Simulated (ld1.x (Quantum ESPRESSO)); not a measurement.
# Pd: generating and testing a TM potential

Aim: build the potential from the settings below, then test how well it stands in for the atom: other configurations, scattering, ghost states and the plane-wave cutoff that it needs.

The numbers are computed with ld1.x (Quantum ESPRESSO) 7.5 (PBEsol, scalar-relativistic, spin-unpolarised reference atom).

**1. The design**

Typed settings, in words:

```json
{
  "element": "palladium (Pd, Z = 46)",
  "type": "norm-conserving Troullier–Martins (Kleinman–Bylander form)",
  "frozen core": "[Kr]",
  "valence charge": "10",
  "reference configuration": "4d10 5s0",
  "partial waves": "5s (bound, empty): rc 2.35 bohr; 5p channel at 0.25 Ry: rc 2.50 bohr; 4d (bound): rc 1.25 bohr",
  "local potential": "all-electron potential smoothed inside 1.65 bohr (lloc = -1)",
  "core correction": "Bessel-smoothed model core inside 0.75 bohr"
}
```

**2. Generation**

File Pd.in:

```
 &input
   title='Pd', zed=46., rel=1, dft='PBESOL', iswitch=3,
   config='[Kr] 4d10 5s0 5p-2',
   nld=3, rlderiv=2.70, eminld=-2.0, emaxld=5.0, deld=0.02
 /
 &inputp
   pseudotype=2, tm=.true., lloc=-1, rcloc=1.65,
   nlcc=.true., new_core_ps=.true., rcore=0.75,
   file_pseudopw='Pd.UPF', file_wfcaegen='ae.wfc', file_wfcncgen='nc.wfc', file_beta='beta', file_chi='chi'
 /
3
5S  1  0   0.00   0.00  2.35  2.35  0.0
5P  2  1  -2.00   0.25  2.50  2.50  0.0
4D  3  2  10.00   0.00  1.25  1.25  0.0
 &test
   configts(1)='4d10 5s0'
 /
```

The run is started by

```sh
$ ld1.x < Pd.in > Pd.out
```

Output in Pd.out (without the banner and most projector matrices):

```text
     Program LD1 v.7.5
     --------------------------- All-electron run ----------------------------

     Pd
     scalar relativistic calculation

     atomic number is 46.00
     dft =PBESOL   lsd =0 sic =0 latt =0  beta=0.20 tr2=1.0E-14
     Exchange-correlation= PBESOL
                           (   1   4  10   8   0   0   0)
     mesh =1235 r(mesh) =  99.12271 a.u. xmin = -7.00 dx = 0.01250
     1 Ry =  13.60569312 eV, c = 137.03599908

     n l     nl                  e(Ry)          e(Ha)          e(eV)
     1 0     1S 1( 2.00)     -1775.1810      -887.5905    -24152.5680
     2 0     2S 1( 2.00)      -259.1910      -129.5955     -3526.4728
     2 1     2P 1( 6.00)      -232.4207      -116.2103     -3162.2446
     3 0     3S 1( 2.00)       -46.7061       -23.3530      -635.4688
     3 1     3P 1( 6.00)       -37.9083       -18.9542      -515.7688
     4 0     4S 1( 2.00)        -6.2656        -3.1328       -85.2473
     4 1     4P 1( 6.00)        -3.7588        -1.8794       -51.1404
     3 2     3D 1(10.00)       -23.9237       -11.9619      -325.4986
     4 2     4D 1(10.00)        -0.2977        -0.1488        -4.0500
     5 0     5S 1( 0.00)        -0.2423        -0.1211        -3.2962

     final scf error:  8.7E-15 reached in  26 iterations

     Etot =  -10086.867267 Ry,   -5043.433634 Ha, -137238.820611 eV

     Ekin =   10461.850967 Ry,    5230.925484 Ha,  142340.733761 eV
     Encl =  -24380.167815 Ry,  -12190.083908 Ha, -331709.081578 eV
     Eh   =    4114.305882 Ry,    2057.152941 Ha,   55977.983248 eV
     Exc  =    -282.856302 Ry,    -141.428151 Ha,   -3848.456042 eV

     normalization and overlap integrals

     s(1S/1S) =  1.000000  <r> =   0.0319  <r2> =    0.0014  r(max) =   0.0207
     s(2S/2S) =  1.000000  <r> =   0.1384  <r2> =    0.0226  r(max) =   0.1175
     s(2P/2P) =  1.000000  <r> =   0.1207  <r2> =    0.0178  r(max) =   0.0938
     s(3S/3S) =  1.000000  <r> =   0.3796  <r2> =    0.1648  r(max) =   0.3401
     s(3P/3P) =  1.000000  <r> =   0.3789  <r2> =    0.1668  r(max) =   0.3358
     s(4S/4S) =  1.000000  <r> =   0.9467  <r2> =    1.0170  r(max) =   0.8469
     s(4P/4P) =  1.000000  <r> =   1.0444  <r2> =    1.2538  r(max) =   0.9129
     s(3D/3D) =  1.000000  <r> =   0.3578  <r2> =    0.1527  r(max) =   0.2819
     s(4D/4D) =  1.000000  <r> =   1.5889  <r2> =    3.2425  r(max) =   1.1012
     s(5S/5S) =  1.000000  <r> =   3.4145  <r2> =   13.7121  r(max) =   2.6748

     ------------------------ End of All-electron run ------------------------

     --------------------- Generating NC pseudopotential ---------------------

      Generating local potential from pseudized AE potential:
      Matching radius rcloc =   1.6500

      Local pseudo, rcloc= 1.643 Estimated cut-off energy=     9.47 Ry

      Computing core charge for nlcc:

       r > 0.76 : true rho core
      Core charge pseudized with two Bessel functions
      Integrated core pseudo-charge :  13.40

      Wfc   5S  rcut= 2.331  Using Troullier-Martins method

      Wfc   5P  rcut= 2.513  Using Troullier-Martins method

      Wfc   4D  rcut= 1.248  Using Troullier-Martins method

     ------------------- End of pseudopotential generation -------------------

     [... the all-electron block is printed once more ...]


     Computing logarithmic derivative in   2.69158
     Computing logarithmic derivative in   2.69158
     Computing the partial wave expansion
     R is outside the sphere for l=    0 j= 0.00
     R is outside the sphere for l=    1 j= 0.00
     R is outside the sphere for l=    2 j= 0.00

     ---------------------- Testing the pseudopotential ----------------------

     Pd
     scalar relativistic calculation

     atomic number is 46.00   valence charge is 10.00
     dft =PBESOL   lsd =0 sic =0 latt =0  beta=0.20 tr2=1.0E-14
     mesh =1235 r(mesh) =  99.12271 xmin = -7.00 dx = 0.01250

     n l     nl             e AE (Ry)        e PS (Ry)    De AE-PS (Ry)
     3 2     4D   1(10.00)       -0.29767       -0.29766       -0.00001
     1 0     5S   1( 0.00)       -0.24226       -0.24226        0.00000

     eps = 4.2E-16  iter =  6

     Etot =  -10086.867267 Ry,   -5043.433634 Ha, -137238.820611 eV
     Etotps =   -86.284409 Ry,     -43.142205 Ha,   -1173.959193 eV

     Ekin =      56.554621 Ry,      28.277311 Ha,     769.464820 eV
     Encl =    -149.051147 Ry,     -74.525574 Ha,   -2027.944172 eV
     Ehrt =      58.081310 Ry,      29.040655 Ha,     790.236479 eV
     Ecxc =     -41.542246 Ry,     -20.771123 Ha,    -565.211050 eV
     (Ecc =     -26.808621 Ry,     -13.404311 Ha,    -364.749874 eV)
     Epseu=     -10.326947 Ry,      -5.163473 Ha,    -140.505271 eV

     ---------------------- End of pseudopotential test ----------------------
```

Wall time 1.6 s (1 thread of Neoverse-N1, shared host). (Generation and the later configuration tests together.)

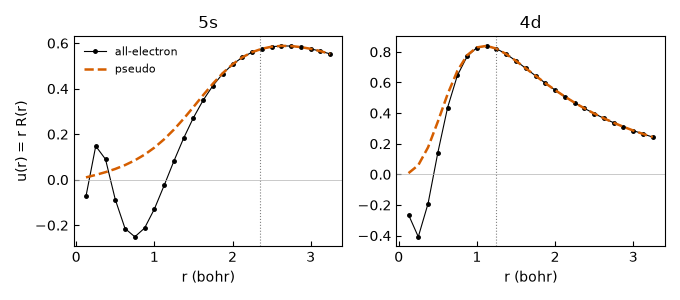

Bound waves of the atom and their pseudo partners (5s, 4d), with the matching radii dotted. The curves join 26 sampled radii, too few to resolve the innermost nodes.

**3. Transferability test**

File Pd.test.in:

```
 &input
   title='Pd', zed=46., rel=1, dft='PBESOL', iswitch=2,
   config='[Kr] 4d10 5s0 5p-2'
 /
 &test
   file_pseudo='Pd.UPF', nconf=8,
   configts(1)='4d10 5s0',
   configts(2)='4d9 5s0',
   configts(3)='4d8 5s0',
   configts(4)='4d7 5s0',
   configts(5)='4d9.5 5s0',
   configts(6)='4d8 5s1',
   configts(7)='4d6 5s0',
   configts(8)='4d9 5s1'
 /
```

The run is started by

```sh
$ ld1.x < Pd.test.in > Pd.test.out
```

Pd.test.out, the pseudopotential blocks, each with the warnings that came before it:

```text
     ---------------------- Testing the pseudopotential ----------------------

     Pd
     scalar relativistic calculation

     atomic number is 46.00   valence charge is 10.00
     dft =PBESOL   lsd =0 sic =0 latt =0  beta=0.20 tr2=1.0E-14
     mesh =1235 r(mesh) =  99.12271 xmin = -7.00 dx = 0.01250

     n l     nl             e AE (Ry)        e PS (Ry)    De AE-PS (Ry)
     3 2     4D   1(10.00)       -0.29767       -0.29766       -0.00001
     1 0     5S   1( 0.00)       -0.24226       -0.24226        0.00000

     eps = 2.4E-15  iter =  7

     Etot =  -10086.867267 Ry,   -5043.433634 Ha, -137238.820611 eV
     Etotps =   -86.284409 Ry,     -43.142205 Ha,   -1173.959196 eV

     Ekin =      56.554621 Ry,      28.277310 Ha,     769.464815 eV
     Encl =    -149.051147 Ry,     -74.525574 Ha,   -2027.944168 eV
     Ehrt =      58.081310 Ry,      29.040655 Ha,     790.236477 eV
     Ecxc =     -41.542246 Ry,     -20.771123 Ha,    -565.211050 eV
     (Ecc =     -26.808621 Ry,     -13.404311 Ha,    -364.749874 eV)
     Epseu=     -10.326947 Ry,      -5.163473 Ha,    -140.505271 eV

     ---------------------- End of pseudopotential test ----------------------

     ---------------------- Testing the pseudopotential ----------------------

     Pd
     scalar relativistic calculation

     atomic number is 46.00   valence charge is 10.00
     dft =PBESOL   lsd =0 sic =0 latt =0  beta=0.20 tr2=1.0E-14
     mesh =1235 r(mesh) =  99.12271 xmin = -7.00 dx = 0.01250

     n l     nl             e AE (Ry)        e PS (Ry)    De AE-PS (Ry)
     3 2     4D   1( 9.00)       -1.07438       -1.07845        0.00407
     1 0     5S   1( 0.00)       -0.80812       -0.80734       -0.00078

     eps = 2.3E-15  iter =  7

     Etot =  -10086.196958 Ry,   -5043.098479 Ha, -137229.700583 eV
     Etotps =   -85.612678 Ry,     -42.806339 Ha,   -1164.819824 eV
     dEtot_ae =       0.670310 Ry
     dEtot_ps =       0.671731 Ry,   Delta E=      -0.001422 Ry

     Ekin =      55.488429 Ry,      27.744215 Ha,     754.958537 eV
     Encl =    -140.493497 Ry,     -70.246748 Ha,   -1911.511401 eV
     Ehrt =      50.500048 Ry,      25.250024 Ha,     687.088151 eV
     Ecxc =     -40.838412 Ry,     -20.419206 Ha,    -555.634904 eV
     (Ecc =     -26.808621 Ry,     -13.404311 Ha,    -364.749874 eV)
     Epseu=     -10.269246 Ry,      -5.134623 Ha,    -139.720208 eV

     ---------------------- End of pseudopotential test ----------------------

     Warning: n=1, l=0 expected 0 nodes, found 1
     ---------------------- Testing the pseudopotential ----------------------

     Pd
     scalar relativistic calculation

     atomic number is 46.00   valence charge is 10.00
     dft =PBESOL   lsd =0 sic =0 latt =0  beta=0.20 tr2=1.0E-14
     mesh =1235 r(mesh) =  99.12271 xmin = -7.00 dx = 0.01250

     n l     nl             e AE (Ry)        e PS (Ry)    De AE-PS (Ry)
     3 2     4D   1( 8.00)       -2.00795       -2.02587        0.01792  !
     1 0     5S   1( 0.00)       -1.48215       -1.48215        0.00000

     eps = 1.5E-15  iter =  7

     Etot =  -10084.666889 Ry,   -5042.333444 Ha, -137208.882938 eV
     Etotps =   -84.072506 Ry,     -42.036253 Ha,   -1143.864720 eV
     dEtot_ae =       2.200378 Ry
     dEtot_ps =       2.211903 Ry,   Delta E=      -0.011525 Ry

     Ekin =      53.407668 Ry,      26.703834 Ha,     726.648342 eV
     Encl =    -129.808170 Ry,     -64.904085 Ha,   -1766.130122 eV
     Ehrt =      42.251709 Ry,      21.125854 Ha,     574.863786 eV
     Ecxc =     -39.874583 Ry,     -19.937292 Ha,    -542.521342 eV
     (Ecc =     -26.808621 Ry,     -13.404311 Ha,    -364.749874 eV)
     Epseu=     -10.049130 Ry,      -5.024565 Ha,    -136.725384 eV

     ---------------------- End of pseudopotential test ----------------------

     ---------------------- Testing the pseudopotential ----------------------

     Pd
     scalar relativistic calculation

     atomic number is 46.00   valence charge is 10.00
     dft =PBESOL   lsd =0 sic =0 latt =0  beta=0.20 tr2=1.0E-14
     mesh =1235 r(mesh) =  99.12271 xmin = -7.00 dx = 0.01250

     n l     nl             e AE (Ry)        e PS (Ry)    De AE-PS (Ry)
     3 2     4D   1( 7.00)       -3.05915       -3.10389        0.04474  !
     1 0     5S   1( 0.00)       -2.23851       -2.23851        0.00000

     eps = 2.6E-16  iter =  7

     Etot =  -10082.142347 Ry,   -5041.071174 Ha, -137174.534798 eV
     Etotps =   -81.517530 Ry,     -40.758765 Ha,   -1109.102501 eV
     dEtot_ae =       4.724920 Ry
     dEtot_ps =       4.766879 Ry,   Delta E=      -0.041959 Ry

     Ekin =      50.282978 Ry,      25.141489 Ha,     684.134762 eV
     Encl =    -117.434056 Ry,     -58.717028 Ha,   -1597.771724 eV
     Ehrt =      33.961123 Ry,      16.980562 Ha,     462.064624 eV
     Ecxc =     -38.698317 Ry,     -19.349158 Ha,    -526.517422 eV
     (Ecc =     -26.808621 Ry,     -13.404311 Ha,    -364.749874 eV)
     Epseu=      -9.629259 Ry,      -4.814629 Ha,    -131.012741 eV

     ---------------------- End of pseudopotential test ----------------------

     ---------------------- Testing the pseudopotential ----------------------

     Pd
     scalar relativistic calculation

     atomic number is 46.00   valence charge is 10.00
     dft =PBESOL   lsd =0 sic =0 latt =0  beta=0.20 tr2=1.0E-14
     mesh =1235 r(mesh) =  99.12271 xmin = -7.00 dx = 0.01250

     n l     nl             e AE (Ry)        e PS (Ry)    De AE-PS (Ry)
     3 2     4D   1( 9.50)       -0.66251       -0.66362        0.00111
     1 0     5S   1( 0.00)       -0.50902       -0.50860       -0.00043

     eps = 7.2E-15  iter =  6

     Etot =  -10086.629427 Ry,   -5043.314713 Ha, -137235.584623 eV
     Etotps =   -86.046365 Ry,     -43.023183 Ha,   -1170.720437 eV
     dEtot_ae =       0.237841 Ry
     dEtot_ps =       0.238044 Ry,   Delta E=      -0.000204 Ry

     Ekin =      56.144945 Ry,      28.072472 Ha,     763.890892 eV
     Encl =    -145.079648 Ry,     -72.539824 Ha,   -1973.909167 eV
     Ehrt =      54.430587 Ry,      27.215294 Ha,     740.565864 eV
     Ecxc =     -41.226998 Ry,     -20.613499 Ha,    -560.921888 eV
     (Ecc =     -26.808621 Ry,     -13.404311 Ha,    -364.749874 eV)
     Epseu=     -10.315251 Ry,      -5.157625 Ha,    -140.346137 eV

     ---------------------- End of pseudopotential test ----------------------

     ---------------------- Testing the pseudopotential ----------------------

     Pd
     scalar relativistic calculation

     atomic number is 46.00   valence charge is 10.00
     dft =PBESOL   lsd =0 sic =0 latt =0  beta=0.20 tr2=1.0E-14
     mesh =1235 r(mesh) =  99.12271 xmin = -7.00 dx = 0.01250

     n l     nl             e AE (Ry)        e PS (Ry)    De AE-PS (Ry)
     3 2     4D   1( 8.00)       -1.32192       -1.33937        0.01745  !
     1 0     5S   1( 1.00)       -0.91729       -0.91288       -0.00441

     eps = 4.8E-16  iter =  9

     Etot =  -10085.862976 Ry,   -5042.931488 Ha, -137225.156527 eV
     Etotps =   -85.266131 Ry,     -42.633066 Ha,   -1160.104815 eV
     dEtot_ae =       1.004292 Ry
     dEtot_ps =       1.018278 Ry,   Delta E=      -0.013987 Ry

     Ekin =      52.760427 Ry,      26.380214 Ha,     717.842184 eV
     Encl =    -136.630102 Ry,     -68.315051 Ha,   -1858.947233 eV
     Ehrt =      48.167885 Ry,      24.083942 Ha,     655.357461 eV
     Ecxc =     -40.279094 Ry,     -20.139547 Ha,    -548.024997 eV
     (Ecc =     -26.808621 Ry,     -13.404311 Ha,    -364.749874 eV)
     Epseu=      -9.285248 Ry,      -4.642624 Ha,    -126.332230 eV

     ---------------------- End of pseudopotential test ----------------------

     ---------------------- Testing the pseudopotential ----------------------

     Pd
     scalar relativistic calculation

     atomic number is 46.00   valence charge is 10.00
     dft =PBESOL   lsd =0 sic =0 latt =0  beta=0.20 tr2=1.0E-14
     mesh =1235 r(mesh) =  99.12271 xmin = -7.00 dx = 0.01250

     n l     nl             e AE (Ry)        e PS (Ry)    De AE-PS (Ry)
     3 2     4D   1( 6.00)       -4.20700       -4.29240        0.08540  !
     1 0     5S   1( 0.00)       -3.06384       -3.97871        0.91487  !

     eps = 8.8E-16  iter =  8

     Etot =  -10078.517114 Ry,   -5039.258557 Ha, -137125.210982 eV
     Etotps =   -77.827936 Ry,     -38.913968 Ha,   -1058.903019 eV
     dEtot_ae =       8.350154 Ry
     dEtot_ps =       8.456473 Ry,   Delta E=      -0.106319 Ry

     Ekin =      46.111377 Ry,      23.055688 Ha,     627.377245 eV
     Encl =    -103.642564 Ry,     -51.821282 Ha,   -1410.128917 eV
     Ehrt =      26.032553 Ry,      13.016276 Ha,     354.190927 eV
     Ecxc =     -37.343088 Ry,     -18.671544 Ha,    -508.078590 eV
     (Ecc =     -26.808621 Ry,     -13.404311 Ha,    -364.749874 eV)
     Epseu=      -8.986215 Ry,      -4.493107 Ha,    -122.263683 eV

     ---------------------- End of pseudopotential test ----------------------

     ---------------------- Testing the pseudopotential ----------------------

     Pd
     scalar relativistic calculation

     atomic number is 46.00   valence charge is 10.00
     dft =PBESOL   lsd =0 sic =0 latt =0  beta=0.20 tr2=1.0E-14
     mesh =1235 r(mesh) =  99.12271 xmin = -7.00 dx = 0.01250

     n l     nl             e AE (Ry)        e PS (Ry)    De AE-PS (Ry)
     3 2     4D   1( 9.00)       -0.49231       -0.49770        0.00540  !
     1 0     5S   1( 1.00)       -0.32157       -0.31889       -0.00268

     eps = 1.3E-15  iter =  9

     Etot =  -10086.756224 Ry,   -5043.378112 Ha, -137237.309789 eV
     Etotps =   -86.170011 Ry,     -43.085005 Ha,   -1172.402721 eV
     dEtot_ae =       0.111043 Ry
     dEtot_ps =       0.114399 Ry,   Delta E=      -0.003355 Ry

     Ekin =      54.724338 Ry,      27.362169 Ha,     744.562549 eV
     Encl =    -146.134703 Ry,     -73.067351 Ha,   -1988.263920 eV
     Ehrt =      56.089883 Ry,      28.044942 Ha,     763.141737 eV
     Ecxc =     -41.139655 Ry,     -20.569828 Ha,    -559.733526 eV
     (Ecc =     -26.808621 Ry,     -13.404311 Ha,    -364.749874 eV)
     Epseu=      -9.709874 Ry,      -4.854937 Ha,    -132.109560 eV

     ---------------------- End of pseudopotential test ----------------------
```

Excitation and ionisation energies from 4d10 5s0, with the error of the potential. A star marks tests that logged a warning.

| valence configuration | charge | ΔE all-electron (eV) | error AE − PS (meV) |
| --- | --- | --- | --- |
| 4d9 5s0 | +1 | 9.120 | -19 |
| 4d8 5s0 * | +2 | 29.938 | -157 |
| 4d7 5s0 | +3 | 64.286 | -571 |
| 4d9.5 5s0 | +0.5 | 3.236 | -2.8 |
| 4d8 5s1 | +1 | 13.664 | -190 |
| 4d6 5s0 | +4 | 113.610 | -1447 |
| 4d9 5s1 | 0 | 1.511 | -46 |

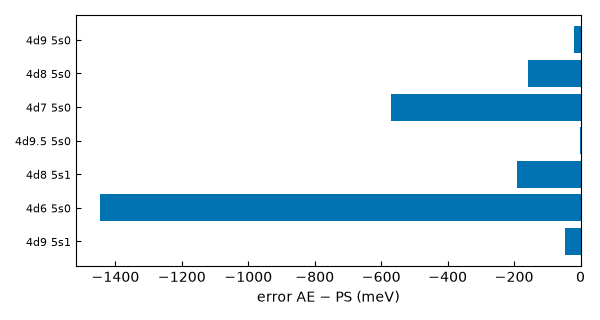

Error of the potential in each test configuration.

**4. Scattering by logarithmic derivatives**

Taken from the files of the generation run. The phase is arctan(r·u′/u) with u = r·R, unwrapped, with energies in Ry. A pole is an energy at which the radial function vanishes at the test radius. The pseudo phase is shifted by a multiple of π to meet the all-electron one at the reference energy. Levels narrower than the energy grid can be missing from the poles. The last column is the largest difference on the grid between −1 and +1 Ry.

| channel | radius (bohr) | reference (Ry) | poles AE | poles PS | window around the reference with phases within 0.05 rad (Ry) | largest difference near zero (rad) |
| --- | --- | --- | --- | --- | --- | --- |
| s | 2.69 | -0.24 | 1.87 | 1.75 | below 3.0 | 0.007 |
| p | 2.69 | 0.25 | 3.05 | 0.43, 3.27 | below 0.4 | 3.047 |
| d | 2.69 | -0.30 | -0.04 | -0.04 | the whole range | 0.001 |

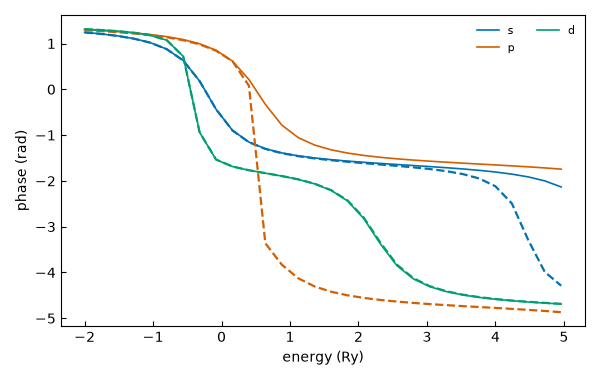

Phases by channel: all-electron solid, pseudo dashed.

**5. Plane-wave convergence, by spherical Bessel functions**

This step uses the generator's waves and projectors in a separate script. Basis: spherical Bessel functions vanishing at 20 bohr, q² up to the cutoff; potential fixed at the reference.

All-electron valence levels (Ry): 5s -0.2423, 4d -0.2977. The lowest levels of each channel (Ry) by cutoff; the last column sums, over occupied levels, occupation times the distance from the level at 400 Ry. A positive value at high cutoff is not a bound level.

| cutoff (Ry) | s #1 | s #2 | p #1 | d #1 | f #1 | Σ f·Δε (mRy) |
| --- | --- | --- | --- | --- | --- | --- |
| 8 | -1.1985 | -0.2377 | -0.0167 | 0.0664 | 0.1144 | 3641.0 |
| 15 | -3.4682 | -0.2412 | -0.0169 | 0.0633 | 0.1144 | 3609.8 |
| 21 | -4.2373 | -0.2422 | -0.0169 | 0.0003 | 0.1144 | 2980.2 |
| 35 | -4.4798 | -0.2422 | -0.0171 | -0.2091 | 0.1144 | 885.4 |
| 45 | -4.4961 | -0.2423 | -0.0171 | -0.2698 | 0.1144 | 278.5 |
| 60 | -4.4998 | -0.2423 | -0.0171 | -0.2944 | 0.1144 | 32.5 |
| 70 | -4.5000 | -0.2423 | -0.0171 | -0.2970 | 0.1144 | 6.7 |
| 80 | -4.5000 | -0.2423 | -0.0171 | -0.2975 | 0.1144 | 1.8 |
| 90 | -4.5000 | -0.2423 | -0.0171 | -0.2976 | 0.1144 | 0.5 |
| 110 | -4.5001 | -0.2423 | -0.0171 | -0.2976 | 0.1144 | 0.5 |
| 400 | -4.5001 | -0.2423 | -0.0171 | -0.2977 | 0.1144 | 0.0 |

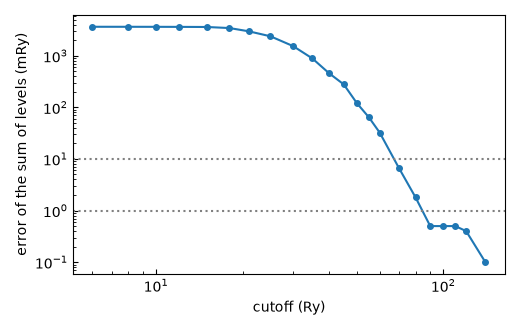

Occupation-weighted error of the valence levels against the cutoff; the dotted lines mark 10 and 1 mRy.

The sum stays within 10 mRy from 70 Ry and within 1 mRy from 90 Ry. The sum leaves out empty levels, which can need more. Ghost test: ghost state, bound below the all-electron valence or empty levels of the same l: s at -61.2 eV.

**6. Results**

| quantity | value |
| --- | --- |
| cutoffs for 10 and 1 mRy, occupied levels | 70 Ry and 90 Ry |
| bound ghosts | s at -61.23 eV |
| largest test error (AE − PS) | -1447 meV, for 4d6 5s0 |
| largest phase difference near zero energy, channels read | 3.047 rad |

In words: It has a bound ghost (s), a state that the atom doesn't have, and that rules the file out. By total energies transferability is poor: the largest error is 1447 meV on 113.6 eV, for 4d6 5s0. That test lies far up in energy; among those under 40 eV, nearer to bonding, the largest error is 190 meV. The potential is of middling hardness: the looser tolerance needs 70 Ry. Of the channels read, p scatters worst near zero energy, by up to 3.05 rad. A step near π is an extra or missing state, not a misfit of shape. The pseudo curves have a pole with no partner nearby in the atom's: p at 0.43 Ry. At positive energy that is a spurious or a displaced resonance. These are tests on the free atom; a crystal test is still owed.
